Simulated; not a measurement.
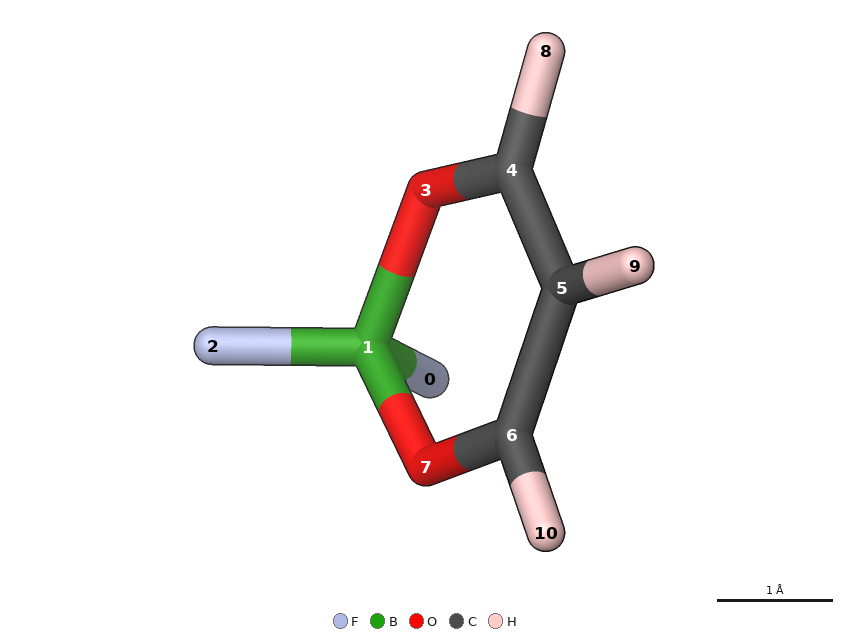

The structure as it stands in the input. Atoms are numbered from 0, in the order of the input.

Input:

```yaml
crystal:
  periodic: [false, false, false]
  atoms:
    - {symbol: F, position_ang: [-0.664312, -2.268996, 0.849018]}
    - {symbol: B, position_ang: [0.242495, -1.263539, 0.834924]}
    - {symbol: F, position_ang: [1.345484, -1.453672, 1.595353]}
    - {symbol: O, position_ang: [-0.451318, 0.003292, 1.316889]}
    - {symbol: C, position_ang: [-0.633124, 1.018665, 0.577838]}
    - {symbol: C, position_ang: [-0.210922, 1.102930, -0.736791]}
    - {symbol: C, position_ang: [0.457784, 0.009258, -1.256702]}
    - {symbol: O, position_ang: [0.691390, -1.054163, -0.604927]}
    - {symbol: H, position_ang: [-1.154938, 1.848799, 1.055083]}
    - {symbol: H, position_ang: [-0.386555, 1.987734, -1.328078]}
    - {symbol: H, position_ang: [0.829416, 0.012692, -2.281906]}
basis:
  gaussian: {orbitals: def2-SVP}
hamiltonian: {xc: {name: BLYP}, dispersion: d4}
md: {timestep: 2 fs, n_steps: 30, ensemble: nve, temperature: 700, initial_velocities: maxwell_boltzmann, seed: 714}
```

Command:

```sh
dft run in.yaml --threads 4 --pin off --events-out ev --progress --plain --max-ram 11315MiB
```

What the program printed (its end):

```
mean field -13355.46200663 eV, -490.8041760864 hartree, gradient 1.7e-5 eV, S^2 0.000000; 1 other end points of the search recorded, 0 dependent functions left out
the calculation of the forces begins
reference -13355.46231649 eV, -490.8041874736 hartree; 30, 30 occupied and 97, 97 virtual orbitals, 1384 factors
md step    30: t =    60.00 fs  T =   464.3 K  F+E_penalty+E_count = -13356.04672806 eV  E_kin = 0.540171 eV  conserved = -13355.50655676 eV  (33 SCF iters, 7 dispersion substeps)
Total energy: -13356.04703792 eV, -490.8256755898 hartree
Atom 0 at    -0.657679    -2.280438     0.811497 Å, force    -0.562164    -0.993263     0.692511 eV/Å
Atom 1 at     0.248431    -1.309167     0.912862 Å, force     1.065271     1.092969    -0.924458 eV/Å
Atom 2 at     1.390913    -1.457820     1.679085 Å, force    -0.853505    -0.128878    -0.642596 eV/Å
Atom 3 at    -0.436105    -0.003993     1.333727 Å, force    -0.486785     0.708864    -0.347157 eV/Å
Atom 4 at    -0.651876     1.005929     0.549469 Å, force    -0.261092     2.096816    -0.242686 eV/Å
Atom 5 at    -0.159932     1.201499    -0.783608 Å, force    -0.598297    -1.482105     2.277470 eV/Å
Atom 6 at     0.425518     0.031260    -1.274226 Å, force     0.378837    -0.639003    -0.848698 eV/Å
Atom 7 at     0.627185    -1.089482    -0.647336 Å, force     0.272942     1.030769     0.343933 eV/Å
Atom 8 at    -1.273530     1.902584     0.942720 Å, force     0.627780    -1.372065     0.139430 eV/Å
Atom 9 at    -0.396739     2.104926    -1.353778 Å, force     0.122254    -0.102653    -0.094183 eV/Å
Atom 10 at     0.691234     0.016166    -2.340069 Å, force     0.294759    -0.211452    -0.353567 eV/Å
Dipole moment:    -0.236572     0.906749    -0.571054 e Å
```

Self-consistency was reached.

Time and hardware: the run behind this (11 atoms in its input) took 42 s (wall time) on 4 threads of Arm Neoverse V2. The host was shared, so the time is rough. The program was a development build.
